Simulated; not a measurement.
# The potential step between two gates: Ta2CF2 MXene under 2H-WSSe, AC

Two oppositely charged gates put a neutral stack in a displacement field D. The voltage between them is D/ε₀ times an electrical distance, shorter than the real one because the stack screens.

**Method.** Plane waves with PAW datasets (the program's set soft_2), PBE-D3(BJ); isolated slab, charged sheets 4 Å from the outer atoms behind model barriers, atoms held. Voltages count from the uncharged case.

| run | D/ε₀ (V/nm) | step in an electron's potential, upper less lower gate (eV) |
| --- | --- | --- |
| run 1 | −1.810 | −1.512 |
| run 2 | 0.000 | 0.000 |
| run 3 | 0.905 | 0.759 |
| run 4 | 1.810 | 1.520 |
| run 5 | 2.714 | 2.280 |
| run 6 | 3.619 | ? |

**Question.** What value belongs in the row marked “?”, and how far can the other rows tell?

A least-squares line through the 5 rows shown has slope 0.8382 and intercept 0.0027; no row lies more than 0.003 eV off it. The size of the slope, 0.838 nm, is the electrical distance; the sheets are 1.900 nm apart, and screening reaches beyond the outer atoms. At 3.619 it gives 0.8382 × 3.619 + 0.0027 = 3.036 eV, beyond the rows fitted. Rounding and scatter of the rows alone allow about ±0.003 eV there.

The run itself gives 3.041 eV: a miss of +0.005 eV, or 0.2 % of the value. Screening stays linear to within 1 % over this range.

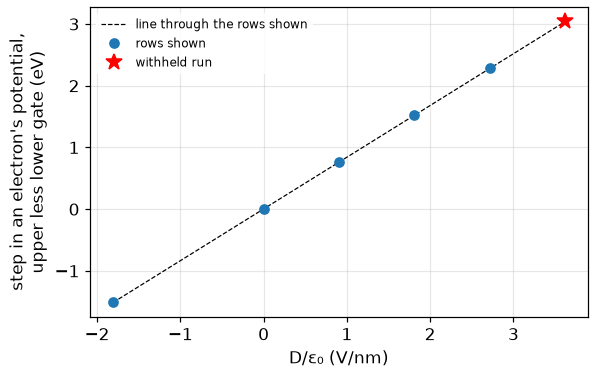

The fit and the withheld run.

Caveats: The gates are model sheets, not atoms. Spin-orbit coupling is left out, which changes the bands of elements this heavy.

Wall times in the study that this comes from, which may hold more runs than are used here (PBE-D3(BJ), Ta2WCSeSF2, 8 atoms, cutoff 420 eV), all on 4 threads of AMD EPYC 9R14 (Zen 4), shared host:

| run | k-mesh | runs | wall time |
| --- | --- | --- | --- |
| cell relaxation | 12×12×1 | 1 | 2.2 min |
| SCF, bands and DOS | 24×24×1 | 3 | 57 to 62 s each |
| SCF and bands | 24×24×1 | 3 | 55 to 57 s each |
